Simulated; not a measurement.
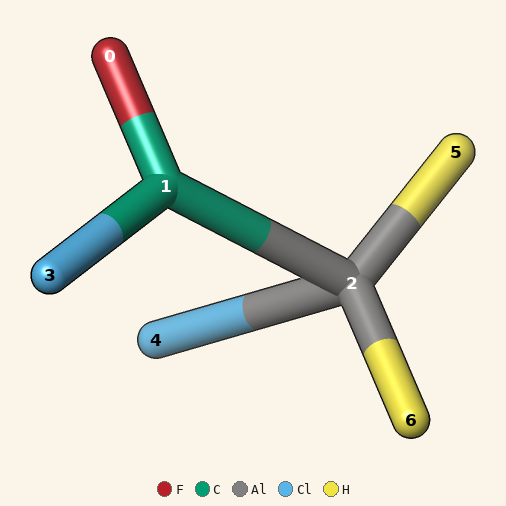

Starting geometry of the run. Atoms are numbered from 0, in the order of the input.

The calculation was set up as follows.

```yaml
crystal:
  periodic: [false, false, false]
  atoms:
    - {symbol: F, position_ang: [-1.866685, -0.613411, 0.522361]}
    - {symbol: C, position_ang: [-0.768667, -0.663580, -0.143685]}
    - {symbol: Al, position_ang: [0.931425, 0.395397, 0.391456]}
    - {symbol: Cl, position_ang: [-0.992075, -1.467989, -1.608114]}
    - {symbol: Cl, position_ang: [-0.323690, 1.816543, -0.731149]}
    - {symbol: H, position_ang: [0.921204, 0.628416, 1.955774]}
    - {symbol: H, position_ang: [2.159890, -0.163373, -0.432343]}
basis:
  gaussian: {orbitals: def2-SVP}
hamiltonian: {xc: {name: r2SCAN}, dispersion: d3bjatm}
md: {timestep: 1 fs, n_steps: 50, ensemble: nvt_langevin, temperature: 300, initial_velocities: maxwell_boltzmann, friction: 0.01, seed: 639}
```

Command:

```sh
dft run in.yaml --threads 2 --pin off --events-out ev --progress --plain --max-ram 4352MiB
```

Output (its end):

```
mean field -35411.20413711 eV, -1301.3377494624 hartree, gradient 2.0e-5 eV, S^2 0.000000; 1 other end points of the search recorded, 0 dependent functions left out
the calculation of the forces begins
reference -35411.20414669 eV, -1301.3377498145 hartree; 32, 32 occupied and 60, 60 virtual orbitals, 1005 factors
md step    50: t =    50.00 fs  T =   410.3 K  F+E_penalty+E_count = -35411.25540060 eV  E_kin = 0.371207 eV  (30 SCF iters)
Total energy: -35411.25541018 eV, -1301.3396337131 hartree
Atom 0 at    -1.926956    -0.723067     0.641422 Å, force     0.911825     0.123300    -0.291136 eV/Å
Atom 1 at    -0.786407    -0.730814    -0.010116 Å, force    -1.237897    -0.113778    -0.248208 eV/Å
Atom 2 at     0.889172     0.436992     0.531756 Å, force    -1.057288     0.137162    -0.158552 eV/Å
Atom 3 at    -1.049448    -1.503188    -1.543259 Å, force     0.344285     0.189449     0.603447 eV/Å
Atom 4 at    -0.252922     1.743434    -0.847052 Å, force    -0.108684     0.076705     0.211778 eV/Å
Atom 5 at     0.806143     0.773395     2.049632 Å, force    -0.004332     0.110374     0.342491 eV/Å
Atom 6 at     1.982340    -0.230499    -0.255258 Å, force     1.152090    -0.523211    -0.459819 eV/Å
Dipole moment:    -0.241882    -0.457907    -0.004900 e Å
```

Self-consistency was reached.

The calculation behind this (7 atoms in its input) took 3 min (wall time) on 2 threads of Arm Neoverse V1. The host was shared, and the program was a development build.
